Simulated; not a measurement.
A series of calculations on C$_{3}$H$_{8}$SSi

Part 1: Relaxation

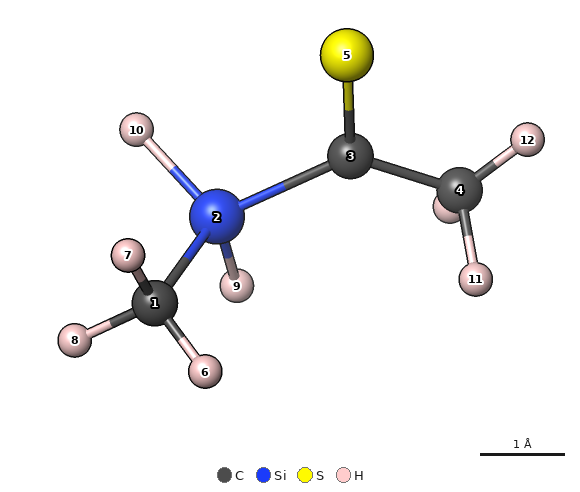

C$_{3}$H$_{8}$SSi, before the relaxation. The picture is a ball-and-stick view, seen from a free direction.

The run was meant to prepare an end point of a later path (torsion) calculation, from a guessed geometry; whether the relaxed structure still is that end point isn't judged here.

Theory: RKS PBE0/def2-SVP.

The input:
```yaml
crystal:
  periodic: [false, false, false]
  atoms:
    - { symbol: C, position_ang: [-1.082, 1.0351, 1.3913] }
    - { symbol: Si, position_ang: [-0.2914, 0.9255, -0.2635] }
    - { symbol: C, position_ang: [0.996, -0.4102, -0.2958] }
    - { symbol: C, position_ang: [0.8405, -1.6746, -1.0382] }
    - { symbol: S, position_ang: [2.4336, -0.1621, 0.5712] }
    - { symbol: H, position_ang: [-1.5826, 0.1453, 1.6779] }
    - { symbol: H, position_ang: [-0.3998, 1.3805, 2.1663] }
    - { symbol: H, position_ang: [-1.8869, 1.8481, 1.3363] }
    - { symbol: H, position_ang: [-1.3169, 0.6215, -1.2407] }
    - { symbol: H, position_ang: [0.2738, 2.2499, -0.636] }
    - { symbol: H, position_ang: [0.0336, -2.2927, -0.4591] }
    - { symbol: H, position_ang: [1.6993, -2.2638, -1.1557] }
    - { symbol: H, position_ang: [0.3034, -1.4372, -2.0391] }
basis:
  gaussian: { orbitals: def2-SVP }
hamiltonian:
  xc: pbe0
relax:
  f_tol: 0.015
  max_steps: 40
```

Run as
```bash
dft run input.yaml --threads 2 --pin off --max-ram 3072MiB --backend cpu --events-out ev --progress --plain --runs-dir out
```

**What does the optimiser find from here?**

The energy falls by 10.9 kcal/mol in 29 accepted moves (32 points after the start). Largest force component: 4.4 eV/Å at the start, 0.011 eV/Å at the end. The line search rejected the trial steps at points 5, 19, 29 of the run, counted from 0. The forces were under the threshold at step 24 (counted from 0), but the run went on from there. The atom that moves furthest after the best rigid fit is S5 (1.45 Å). Largest moves by element: S 1.45 Å, H 1.24 Å, Si 0.49 Å, C 0.47 Å. Among the contacts that change: C3–S5 1.697 → 1.630 Å, C4–H11 1.170 → 1.105 Å, C4–H13 1.160 → 1.105 Å, Si2–C3 1.855 → 1.909 Å. Among the angles between lasting bonds that change: Si2–C3–C4 123.6° → 117.9°, C3–C4–H12 116.9° → 111.7°, C3–Si2–H10 111.9° → 107.0°. Among other motions, groups turn about Si2–C3 by about 65°.

The structure at the end:

```xyz
13

C    -0.9405    1.4056    1.4980
Si   -0.6362    0.5916   -0.1557
C     0.7394   -0.7299   -0.0673
C     1.0578   -1.4944   -1.3127
S     1.5209   -0.9800    1.3406
H    -1.2474    0.6573    2.2439
H    -0.0210    1.8856    1.8643
H    -1.7308    2.1676    1.4146
H    -1.8709   -0.0849   -0.6732
H    -0.2194    1.5908   -1.1940
H     0.1589   -2.0290   -1.6687
H     1.8715   -2.2156   -1.1504
H     1.3383   -0.7994   -2.1244
```

The end point in the same view:

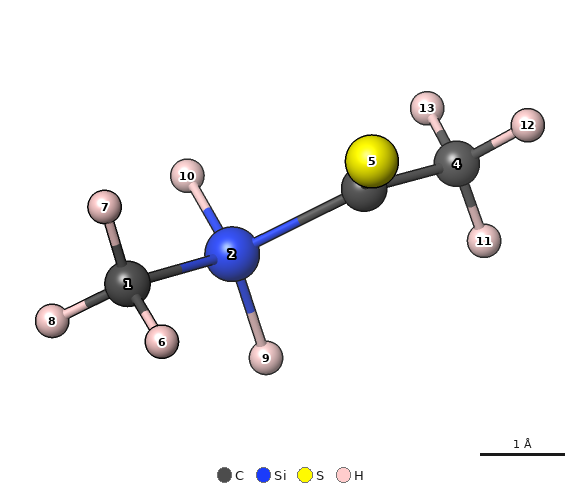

Part 2: Relaxation

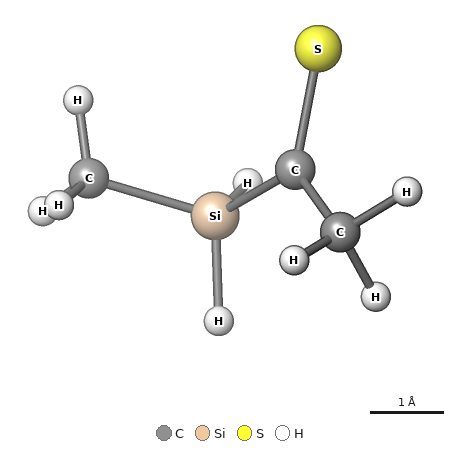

Starting structure of C3H8SSi. Style: ball-and-stick. Shown at a tilt.

The run was meant to prepare an end point of a later path (torsion) calculation, from a guessed geometry; whether the relaxed structure still is that end point isn't judged here.

The calculation used RKS PBE0/def2-SVP.

Input file:
```yaml
crystal:
  periodic: [false, false, false]
  atoms:
    - { symbol: C, position_ang: [-1.082, 1.0351, 1.3913] }
    - { symbol: Si, position_ang: [-0.2914, 0.9255, -0.2635] }
    - { symbol: C, position_ang: [0.996, -0.4102, -0.2958] }
    - { symbol: C, position_ang: [0.8405, -1.6746, -1.0382] }
    - { symbol: S, position_ang: [2.4336, -0.1621, 0.5712] }
    - { symbol: H, position_ang: [-1.5826, 0.1453, 1.6779] }
    - { symbol: H, position_ang: [-0.3998, 1.3805, 2.1663] }
    - { symbol: H, position_ang: [-1.8869, 1.8481, 1.3363] }
    - { symbol: H, position_ang: [-1.3169, 0.6215, -1.2407] }
    - { symbol: H, position_ang: [0.2738, 2.2499, -0.636] }
    - { symbol: H, position_ang: [0.49318, -1.377, -2.11491] }
    - { symbol: H, position_ang: [0.16648, -2.37472, -0.64573] }
    - { symbol: H, position_ang: [1.8994, -2.10975, -1.22795] }
basis:
  gaussian: { orbitals: def2-SVP }
hamiltonian:
  xc: pbe0
relax:
  f_tol: 0.015
  max_steps: 40
```

Launched with:
```bash
dft run input.yaml --threads 2 --pin off --max-ram 3072MiB --backend cpu --events-out ev --progress --plain --runs-dir out
```

**Predict the outcome.**

The energy falls by 12.9 kcal/mol in 30 accepted moves (35 points after the start). The largest force component goes from 3.8 to 0.013 eV/Å. The line search rejected the trial steps at points 5, 6, 19, 27, 29 of the run, counted from 0. The atom that moves furthest after the best rigid fit is S5 (1.42 Å). By element the largest moves are S 1.42 Å, H 1.17 Å, C 0.50 Å, Si 0.47 Å. Near-neighbour distances that change, for instance: C3–S5 1.697 → 1.630 Å, C4–H11 1.170 → 1.105 Å, C4–H13 1.160 → 1.099 Å, C4–H12 1.048 → 1.105 Å. Among the angles between lasting bonds that change: H11–C4–H13 102.5° → 109.5°, C3–C4–H12 116.9° → 110.0°, Si2–C3–C4 123.6° → 118.0°. Among other motions, groups turn about Si2–C3 by about 70°.

Final geometry:

```xyz
13

C    -0.9443    1.3750    1.4813
Si   -0.6090    0.5881   -0.1791
C     0.7896   -0.7090   -0.0937
C     1.1478   -1.4375   -1.3495
S     1.5459   -0.9792    1.3245
H    -1.2391    0.6113    2.2162
H    -0.0392    1.8723    1.8603
H    -1.7514    2.1196    1.4005
H    -1.8253   -0.1060   -0.7163
H    -0.2019    1.6081   -1.2007
H     1.4353   -0.7185   -2.1374
H     0.2659   -1.9767   -1.7392
H     1.9691   -2.1499   -1.1867
```

After the run, drawn alike:

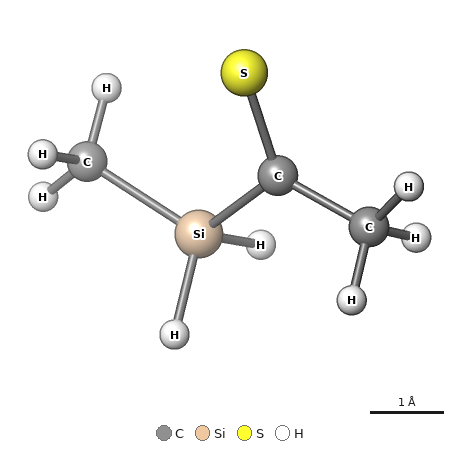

Part 3: Path

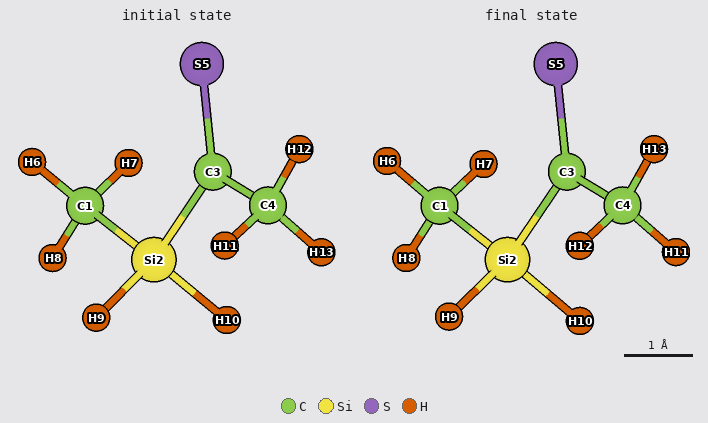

The two relaxed end points of a path for C3H8SSi. The picture is a ball-and-stick view, seen from a free direction.

All numbers below come from an electronic-structure code, RKS PBE0/def2-SVP.

Input file:
```yaml
crystal:
  periodic: [false, false, false]
  atoms:
    - { symbol: C, position_ang: [-0.930727, 1.417703, 1.49263] }
    - { symbol: Si, position_ang: [-0.629313, 0.59803, -0.158742] }
    - { symbol: C, position_ang: [0.731887, -0.737718, -0.063686] }
    - { symbol: C, position_ang: [1.046498, -1.507471, -1.306862] }
    - { symbol: S, position_ang: [1.505907, -0.993915, 1.3473] }
    - { symbol: H, position_ang: [-1.24803, 0.673886, 2.238564] }
    - { symbol: H, position_ang: [-0.007476, 1.888619, 1.861352] }
    - { symbol: H, position_ang: [-1.712596, 2.187927, 1.405369] }
    - { symbol: H, position_ang: [-1.869391, -0.06622, -0.679517] }
    - { symbol: H, position_ang: [-0.198529, 1.591204, -1.19714] }
    - { symbol: H, position_ang: [0.143238, -2.033106, -1.665135] }
    - { symbol: H, position_ang: [1.852013, -2.236932, -1.14062] }
    - { symbol: H, position_ang: [1.33712, -0.816706, -2.118613] }
basis:
  gaussian: { orbitals: def2-SVP }
hamiltonian:
  xc: pbe0
neb:
  order_check: false
  images: 7
  f_tol: 0.05
  max_iterations: 60
  initial_path: idpp
  final_atoms:
    - { symbol: C, position_ang: [-0.93400728, 1.41039108, 1.49720092] }
    - { symbol: Si, position_ang: [-0.7115032, 0.50781109, -0.12278965] }
    - { symbol: C, position_ang: [0.79870898, -0.66028773, -0.09670666] }
    - { symbol: C, position_ang: [1.08246579, -1.46688037, -1.32342569] }
    - { symbol: S, position_ang: [1.72539995, -0.74134356, 1.24150117] }
    - { symbol: H, position_ang: [-1.07772371, 0.69408525, 2.3197396] }
    - { symbol: H, position_ang: [-0.04138167, 2.01042019, 1.72820671] }
    - { symbol: H, position_ang: [-1.80852659, 2.07774657, 1.45126813] }
    - { symbol: H, position_ang: [-1.91179949, -0.32665894, -0.45875543] }
    - { symbol: H, position_ang: [-0.51064937, 1.46190401, -1.26266979] }
    - { symbol: H, position_ang: [1.21717836, -0.80038857, -2.1940154] }
    - { symbol: H, position_ang: [0.2153786, -2.10766421, -1.56424136] }
    - { symbol: H, position_ang: [1.97706063, -2.0938338, -1.20041256] }
```

Command:
```bash
dft run input.yaml --threads 2 --pin off --max-ram 3072MiB --backend cpu --events-out ev --progress --plain --runs-dir out
```

Q: Predict the minimum-energy path and its barrier.

A: The barrier is about 4.63 kJ/mol in both directions, with image 4 at the top; the ends have the same energy. The motion is a rotation about the C3–C4 bond by about 120°. No bond forms or breaks between the ends. Among the angles between lasting bonds that change up to the highest image: H12–C4–H13 109.5° → 106.5°, C3–C4–H11 110.0° → 113.0°. The band converged in 6 iterations. The largest component of the band force went from 0.45 to 0.019 eV/Å. The climbing image converged on the top of the path. Its vibrational analysis gives one imaginary mode (147i cm⁻¹), as a transition state must have.

Energies of the converged images:

```json
{"image": "0", "path (Å)": "0.00", "E (kJ/mol)": "0.00"}
{"image": "1", "path (Å)": "0.46", "E (kJ/mol)": "0.25"}
{"image": "2", "path (Å)": "0.92", "E (kJ/mol)": "1.61"}
{"image": "3", "path (Å)": "1.38", "E (kJ/mol)": "3.62"}
{"image": "4", "path (Å)": "1.84", "E (kJ/mol)": "4.63"}
{"image": "5", "path (Å)": "2.29", "E (kJ/mol)": "3.70"}
{"image": "6", "path (Å)": "2.73", "E (kJ/mol)": "1.74"}
{"image": "7", "path (Å)": "3.18", "E (kJ/mol)": "0.32"}
{"image": "8", "path (Å)": "3.63", "E (kJ/mol)": "0.00"}
```

The geometry at the top of the path:

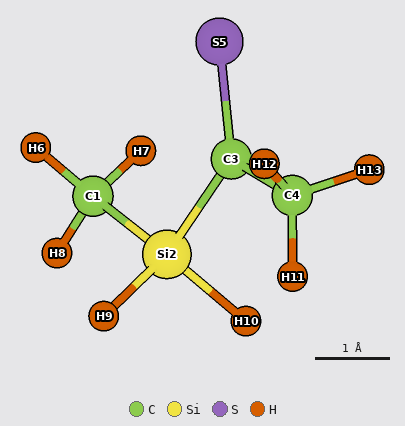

Wall time of the runs: PBE0/def2-SVP relaxation (2 runs, 13 atoms), 85 to 91 s each; PBE0/def2-SVP path search (13 atoms), 2 min; PBE0/def2-SVP vibrational analysis, 2.3 min. They ran on 2 threads of Intel Xeon Platinum 8488C (Sapphire Rapids). The times give a sense of scale, and aren't a controlled comparison. The hosts were shared, and the program was a development build.
